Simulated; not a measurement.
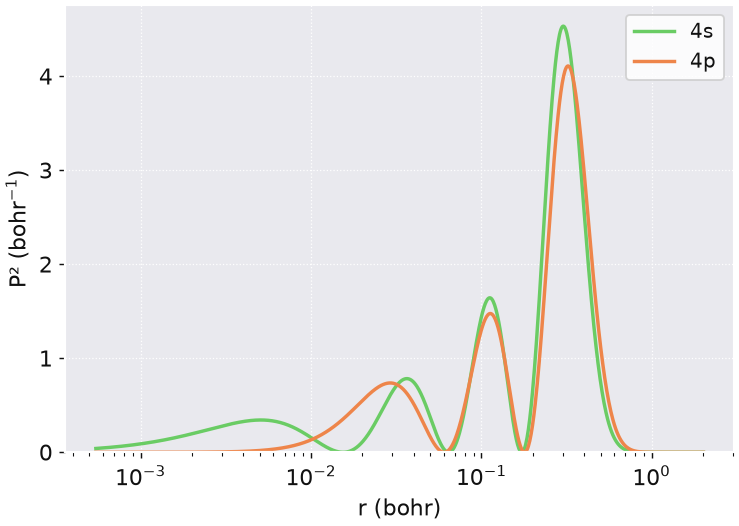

System: the U³³⁺ ion, configuration [Kr] 4d10 4f13. Theory: scalar-relativistic Kohn-Sham, BLYP, spin-unpolarised, spherical densities, point nucleus (computed with the in-house radial solver).

```
Z 92
configuration [Kr] 4d10 4f13 5s0 5p0 5d0
relativity scalar-relativistic
functional b88,lyp
spin unpolarised
nucleus point
c 137.035999084
```

The plot shows the radial probability densities P² of 4p and 4s.

Question: What does the plot show?

Answer: 4s: outer maximum at 0.302 bohr, ⟨r⟩ = 0.316 bohr, 3 nodes, eigenvalue −2361 eV; 4p: outer maximum at 0.322 bohr, ⟨r⟩ = 0.338 bohr, 2 nodes, eigenvalue −2020 eV.

Time and hardware: the run behind this took 0.17 s (wall time) on one thread (processor not recorded).
